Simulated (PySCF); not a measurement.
# HBr (HBr): NMR shifts at several levels of theory, part 2 of 2

PySCF 2.14.0. Atoms count from 0.

## 9. NMR shieldings: PBE0/def2-TZVP

The job: settings as JSON, then the geometry in Å.

```
{"job": {"kind": "nmr", "xc": "PBE0", "basis": "def2-TZVP", "pop": false}, "charge": 0, "multiplicity": 1}
Br     0.713730    -0.005448    -0.006088
H     -0.708210     0.007978    -0.022202
```

Level: GIAO PBE0/def2-TZVP NMR shielding, non-relativistic, gas phase.

The log of the run:

```text
coarse grid: 3072 points
cycle   1  E = -2574.4344619882  dE = -1.079e+00  |g| = 2.725e-01  |ddm| = 1.052e+00
cycle   2  E = -2574.4393383850  dE = -4.876e-03  |g| = 1.686e-01  |ddm| = 2.770e-01
cycle   3  E = -2574.4439589258  dE = -4.621e-03  |g| = 2.823e-02  |ddm| = 1.253e-01
cycle   4  E = -2574.4441629635  dE = -2.040e-04  |g| = 4.024e-03  |ddm| = 2.189e-02
cycle   5  E = -2574.4441667503  dE = -3.787e-06  |g| = 1.292e-03  |ddm| = 4.483e-03
final grid: 18448 points
cycle   6  E = -2574.4581056704  dE = -7.738e-07  |g| = 2.130e-03  |ddm| = 3.103e-03
cycle   7  E = -2574.4581057205  dE = -5.010e-08  |g| = 1.950e-03  |ddm| = 2.256e-03
cycle   8  E = -2574.4581060491  dE = -3.286e-07  |g| = 5.837e-05  |ddm| = 1.096e-03
cycle   9  E = -2574.4581060502  dE = -1.066e-09  |g| = 7.519e-06  |ddm| = 5.170e-05
cycle  10  E = -2574.4581060502  dE = -2.319e-11  |g| = 4.550e-07  |ddm| = 6.594e-06
converged SCF energy = -2574.4581060502

GIAO shielding tensors (ppm)
atom      isotropic    diamagn.    paramagn.     s11        s22        s33       span
  0 Br    2605.679    3121.197    -515.518   2346.004   2346.005   3125.029    779.025
  1 H       31.184      27.915       3.269     22.558     22.558     48.436     25.878
```

It took 0.7 s on 1 thread, shared host.

This run: δ Br0 0, H1 0.30 ppm.

## 10. NMR shieldings: PBE0/cc-pVDZ

The job: settings as JSON, then the geometry in Å.

```
{"job": {"kind": "nmr", "xc": "PBE0", "basis": "cc-pVDZ", "pop": false}, "charge": 0, "multiplicity": 1}
Br     0.713730    -0.005448    -0.006088
H     -0.708210     0.007978    -0.022202
```

Method: GIAO PBE0/cc-pVDZ NMR shielding, non-relativistic, gas phase.

The log of the run:

```text
coarse grid: 3072 points
cycle   1  E = -2574.4079743957  dE = -1.056e+00  |g| = 1.488e-01  |ddm| = 1.946e+00
cycle   2  E = -2574.4108053062  dE = -2.831e-03  |g| = 1.332e-01  |ddm| = 7.111e-01
cycle   3  E = -2574.4166270255  dE = -5.822e-03  |g| = 6.406e-03  |ddm| = 3.135e-01
cycle   4  E = -2574.4166364919  dE = -9.466e-06  |g| = 1.152e-03  |ddm| = 1.152e-02
final grid: 18448 points
cycle   5  E = -2574.4292090355  dE = -4.134e-07  |g| = 8.737e-04  |ddm| = 5.359e-03
cycle   6  E = -2574.4292091467  dE = -1.112e-07  |g| = 5.803e-04  |ddm| = 3.053e-03
cycle   7  E = -2574.4292092470  dE = -1.002e-07  |g| = 4.891e-05  |ddm| = 1.088e-03
cycle   8  E = -2574.4292092477  dE = -7.117e-10  |g| = 3.127e-06  |ddm| = 1.209e-04
converged SCF energy = -2574.4292092477

GIAO shielding tensors (ppm)
atom      isotropic    diamagn.    paramagn.     s11        s22        s33       span
  0 Br    2626.513    3120.153    -493.640   2377.247   2377.247   3125.044    747.798
  1 H       31.174      28.756       2.418     22.617     22.617     48.288     25.671
```

Run time: 0.9 s. Hardware: 1 thread, shared host.

In short: δ Br0 0, H1 0.12 ppm.

## 11. Shielding tensors: PBE0/cc-pVTZ

The job: settings as JSON, then the geometry in Å.

```
{"job": {"kind": "nmr", "xc": "PBE0", "basis": "cc-pVTZ", "pop": false}, "charge": 0, "multiplicity": 1}
Br     0.713730    -0.005448    -0.006088
H     -0.708210     0.007978    -0.022202
```

Method: GIAO PBE0/cc-pVTZ NMR shielding, non-relativistic, gas phase.

The log of the run:

```text
coarse grid: 3072 points
cycle   1  E = -2574.4940280509  dE = -1.066e+00  |g| = 1.986e-01  |ddm| = 2.113e+00
cycle   2  E = -2574.4979460907  dE = -3.918e-03  |g| = 1.210e-01  |ddm| = 5.486e-01
cycle   3  E = -2574.5020557546  dE = -4.110e-03  |g| = 3.575e-02  |ddm| = 2.400e-01
cycle   4  E = -2574.5023559074  dE = -3.002e-04  |g| = 2.629e-03  |ddm| = 3.872e-02
cycle   5  E = -2574.5023571497  dE = -1.242e-06  |g| = 1.001e-03  |ddm| = 5.299e-03
final grid: 18448 points
cycle   6  E = -2574.5051195746  dE = -1.176e-06  |g| = 1.500e-03  |ddm| = 9.006e-03
cycle   7  E = -2574.5051196609  dE = -8.633e-08  |g| = 1.178e-03  |ddm| = 1.923e-03
cycle   8  E = -2574.5051198120  dE = -1.511e-07  |g| = 3.384e-05  |ddm| = 8.578e-04
cycle   9  E = -2574.5051198123  dE = -2.783e-10  |g| = 1.616e-05  |ddm| = 8.181e-05
converged SCF energy = -2574.5051198123

GIAO shielding tensors (ppm)
atom      isotropic    diamagn.    paramagn.     s11        s22        s33       span
  0 Br    2618.164    3120.414    -502.250   2364.736   2364.736   3125.021    760.285
  1 H       31.011      28.724       2.286     22.322     22.322     48.387     26.064
```

Run time: 0.8 s. Hardware: 1 thread, shared host.

Key values: δ Br0 0, H1 0.28 ppm.

## 12. Shielding tensors: PBE0/aug-cc-pVDZ

The job: settings as JSON, then the geometry in Å.

```
{"job": {"kind": "nmr", "xc": "PBE0", "basis": "aug-cc-pVDZ", "pop": false}, "charge": 0, "multiplicity": 1}
Br     0.713730    -0.005448    -0.006088
H     -0.708210     0.007978    -0.022202
```

Method: GIAO PBE0/aug-cc-pVDZ NMR shielding, non-relativistic, gas phase.

The log of the run:

```text
coarse grid: 3072 points
cycle   1  E = -2574.4128277780  dE = -1.055e+00  |g| = 1.354e-01  |ddm| = 1.936e+00
cycle   2  E = -2574.4144492510  dE = -1.621e-03  |g| = 1.297e-01  |ddm| = 5.855e-01
cycle   3  E = -2574.4203324671  dE = -5.883e-03  |g| = 9.186e-03  |ddm| = 2.762e-01
cycle   4  E = -2574.4203491402  dE = -1.667e-05  |g| = 4.271e-04  |ddm| = 1.612e-02
cycle   5  E = -2574.4203492195  dE = -7.939e-08  |g| = 2.613e-04  |ddm| = 1.641e-03
final grid: 18448 points
cycle   6  E = -2574.4329217590  dE = -2.065e-07  |g| = 1.840e-04  |ddm| = 7.277e-03
cycle   7  E = -2574.4329217613  dE = -2.331e-09  |g| = 1.368e-04  |ddm| = 5.724e-04
cycle   8  E = -2574.4329217673  dE = -6.019e-09  |g| = 1.991e-05  |ddm| = 2.567e-04
cycle   9  E = -2574.4329217674  dE = -1.473e-10  |g| = 2.410e-06  |ddm| = 4.884e-05
converged SCF energy = -2574.4329217674

GIAO shielding tensors (ppm)
atom      isotropic    diamagn.    paramagn.     s11        s22        s33       span
  0 Br    2643.564    3118.985    -475.421   2402.945   2402.947   3124.800    721.855
  1 H       31.370      29.700       1.670     22.897     22.897     48.316     25.418
```

Wall time 0.6 s (1 thread, shared host).

In short: δ Br0 0, H1 0.03 ppm.

## 13. NMR shieldings: PBE0/pcSseg-0

The job: settings as JSON, then the geometry in Å.

```
{"job": {"kind": "nmr", "xc": "PBE0", "basis": "pcSseg-0", "pop": false}, "charge": 0, "multiplicity": 1}
Br     0.713730    -0.005448    -0.006088
H     -0.708210     0.007978    -0.022202
```

Level: GIAO PBE0/pcSseg-0 NMR shielding, non-relativistic, gas phase.

The log of the run:

```text
coarse grid: 3072 points
cycle   1  E = -2571.5446582954  dE = -1.737e+00  |g| = 2.119e-01  |ddm| = 1.194e+00
cycle   2  E = -2571.5522724672  dE = -7.614e-03  |g| = 1.108e-01  |ddm| = 4.840e-01
cycle   3  E = -2571.5567521381  dE = -4.480e-03  |g| = 2.697e-02  |ddm| = 2.336e-01
cycle   4  E = -2571.5569043964  dE = -1.523e-04  |g| = 9.062e-04  |ddm| = 3.929e-02
cycle   5  E = -2571.5569046402  dE = -2.438e-07  |g| = 6.708e-05  |ddm| = 1.581e-03
final grid: 18448 points
cycle   6  E = -2571.5691481129  dE = -3.897e-07  |g| = 4.381e-04  |ddm| = 1.453e-03
cycle   7  E = -2571.5691481325  dE = -1.956e-08  |g| = 1.784e-04  |ddm| = 7.403e-04
cycle   8  E = -2571.5691481433  dE = -1.079e-08  |g| = 6.371e-05  |ddm| = 4.036e-04
cycle   9  E = -2571.5691481443  dE = -9.736e-10  |g| = 1.254e-06  |ddm| = 9.755e-05
converged SCF energy = -2571.5691481443

GIAO shielding tensors (ppm)
atom      isotropic    diamagn.    paramagn.     s11        s22        s33       span
  0 Br    2558.871    3118.473    -559.602   2276.039   2276.040   3124.534    848.495
  1 H       32.764      29.548       3.216     25.162     25.162     47.968     22.806
```

It took 0.5 s on 1 thread, shared host.

This run: δ Br0 0, H1 0.07 ppm.

## 14. Shielding tensors: PBE0/pcSseg-3

The job: settings as JSON, then the geometry in Å.

```
{"job": {"kind": "nmr", "xc": "PBE0", "basis": "pcSseg-3", "pop": false}, "charge": 0, "multiplicity": 1}
Br     0.713730    -0.005448    -0.006088
H     -0.708210     0.007978    -0.022202
```

Method: GIAO PBE0/pcSseg-3 NMR shielding, non-relativistic, gas phase.

The log of the run:

```text
coarse grid: 3072 points
cycle   1  E = -2574.4924829656  dE = -1.321e+00  |g| = 9.394e-01  |ddm| = 1.459e+00
cycle   2  E = -2574.4999625117  dE = -7.480e-03  |g| = 5.751e-01  |ddm| = 2.944e-01
cycle   3  E = -2574.5119408433  dE = -1.198e-02  |g| = 9.958e-02  |ddm| = 1.380e-01
cycle   4  E = -2574.5124708691  dE = -5.300e-04  |g| = 1.076e-02  |ddm| = 3.070e-02
cycle   5  E = -2574.5124901084  dE = -1.924e-05  |g| = 8.377e-04  |ddm| = 7.940e-03
cycle   6  E = -2574.5124902195  dE = -1.111e-07  |g| = 4.106e-04  |ddm| = 8.841e-04
final grid: 18448 points
cycle   7  E = -2574.5155753252  dE = -2.802e-06  |g| = 2.237e-03  |ddm| = 6.463e-03
cycle   8  E = -2574.5155753115  dE =  1.365e-08  |g| = 2.014e-03  |ddm| = 9.889e-04
cycle   9  E = -2574.5155754874  dE = -1.758e-07  |g| = 1.347e-04  |ddm| = 5.559e-04
cycle  10  E = -2574.5155754893  dE = -1.924e-09  |g| = 3.195e-05  |ddm| = 9.711e-05
cycle  11  E = -2574.5155754895  dE = -2.483e-10  |g| = 4.631e-06  |ddm| = 2.498e-05
converged SCF energy = -2574.5155754895

GIAO shielding tensors (ppm)
atom      isotropic    diamagn.    paramagn.     s11        s22        s33       span
  0 Br    2593.984    3122.079    -528.095   2327.884   2327.884   3126.185    798.302
  1 H       30.960      28.280       2.680     22.222     22.222     48.434     26.211
```

Wall time 3.6 s (1 thread, shared host).

This run: δ Br0 0, H1 0.21 ppm.

## 15. Comparing the runs: NMR shifts

Isotropic shieldings (ppm), with basis size and wall time:

```
             run     H1   Br0  functions   time
   PBE0/pcSseg-1  30.84  2584         46  0.8 s
   PBE0/pcSseg-2  30.86  2592         77  1.6 s
     PBE0/STO-3G  34.24  2840         19  0.3 s
      PBE0/6-31G  33.10  2585         29  0.5 s
     PBE0/6-31G*  31.73  2580         34  0.4 s
   PBE0/def2-SVP  31.25  2611         37  0.5 s
  PBE0/def2-TZVP  31.18  2606         54  0.7 s
    PBE0/cc-pVDZ  31.17  2627         32  0.9 s
    PBE0/cc-pVTZ  31.01  2618         57  0.8 s
PBE0/aug-cc-pVDZ  31.37  2644         45  0.6 s
   PBE0/pcSseg-0  32.76  2559         27  0.5 s
   PBE0/pcSseg-3  30.96  2594        124  3.6 s
```

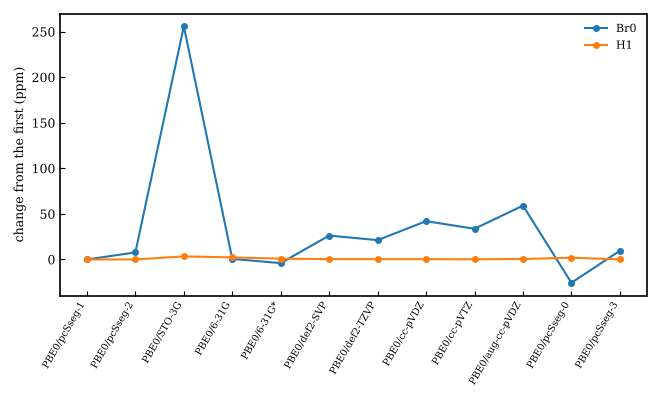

How the tabulated atoms move from run to run.

## 16. Results

This closing draws on all 2 parts.

```
                             quantity                                             value
                          point group                                               C∞v
 rotational constants (main isotopes)                                251.12, 251.12 GHz
¹H shifts against TMS (PBE0/pcSseg-1)                                          0.43 ppm
     shieldings of Br (PBE0/pcSseg-1)                                    Br0 2584.5 ppm
        range of the shielding of Br0                                  2559 to 2840 ppm
        property runs in this session  12, of which 0 failed and 1 gave unsound results
```

In words: Single values in the summary come from the first run of each kind that ended normally (PBE0/pcSseg-1), which need not be the best level. Over 3 steps the energy fell by 0.006 eV; of the close pairs, Br0–H1 changed most, 1.401 to 1.422 Å. H1 stands next to heavy halogen, whose spin-orbit shielding this run leaves out, so the computed shift lies too far downfield. At PBE0/pcSseg-1: The widest tensor belongs to Br0: span 813 ppm, with a paramagnetic part of -537 ppm. Across the 12 runs the shielding of Br0 moves most, between 2559 (PBE0/pcSseg-0) and 2840 ppm (PBE0/STO-3G). A minimal basis is unusable for shieldings, so that end is no result. Spin-orbit coupling is left out, which matters for shieldings and couplings at and beside the heavy atoms.
